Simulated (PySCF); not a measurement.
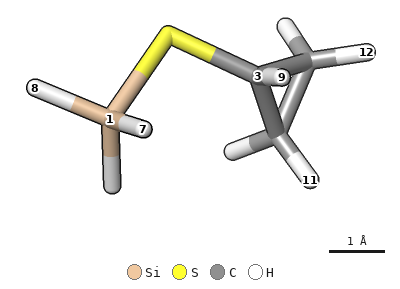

This is the input geometry for a relaxation of C3H8SSi. A stick model, seen at a tilt.

The start comes from GFN2-xTB. Its atoms were then displaced at random by about 0.01 Å.

Theory: PySCF, PBE0-D3(BJ)/def2-SVP geometry optimisation, gas phase.

```xyz
13

Si   -2.3373    0.2258    0.2487
S    -0.5711    1.4170    0.3025
C     0.6300    0.0949    0.4360
C     1.0569   -0.6904   -0.7731
C     1.9873    0.2860   -0.1981
H    -2.3072   -0.6085   -0.9320
H    -2.3971   -0.5595    1.4586
H    -3.3933    1.2542    0.1692
H     0.5914   -0.3990    1.4204
H     0.5443   -0.4376   -1.6934
H     1.2089   -1.7514   -0.6423
H     2.8659   -0.0719    0.3441
H     2.1273    1.2235   -0.7347
```

Question: Predict the outcome.

Answer: Over 5 geometry steps the energy falls by 2.82 kcal/mol. H7 moves most after the best rigid fit: 0.14 Å. Largest moves by element: H 0.14 Å, S 0.12 Å, C 0.08 Å, Si 0.06 Å. Among the contacts that change: Si1–H7 1.444 → 1.495 Å, Si1–H6 1.446 → 1.495 Å, C4–C5 1.466 → 1.497 Å, Si1–H8 1.476 → 1.491 Å. Bond angles that change, for instance: S2–Si1–H8 101.8° → 105.9°, H6–Si1–H7 111.8° → 108.4°, H7–Si1–H8 113.2° → 109.9°. Cost: 51 s on 1 thread of Arm Neoverse N1, with other jobs on the host.

Step by step:

| step | E − E(0), kcal/mol |
| --- | --- |
| 0 | 0.00 |
| 1 | -2.77 |
| 2 | -2.81 |
| 3 | -2.82 |
| 4 | -2.82 |
| 5 | -2.82 |

The structure at the end:

```xyz
13

Si   -2.3072    0.2696    0.2179
S    -0.5247    1.4448    0.4137
C     0.6793    0.1088    0.4919
C     0.9998   -0.7116   -0.7252
C     1.9826    0.3009   -0.2241
H    -2.2802   -0.5571   -1.0271
H    -2.4875   -0.6447    1.3866
H    -3.4352    1.2436    0.1569
H     0.7141   -0.3947    1.4634
H     0.4558   -0.4787   -1.6444
H     1.2153   -1.7735   -0.5778
H     2.8902   -0.0442    0.2779
H     2.1034    1.2200   -0.8037
```

The end point in the same view:

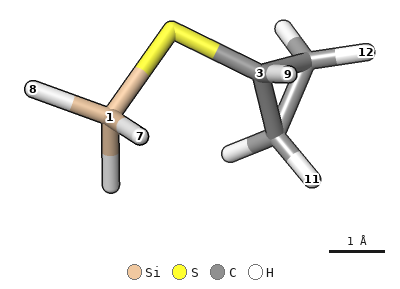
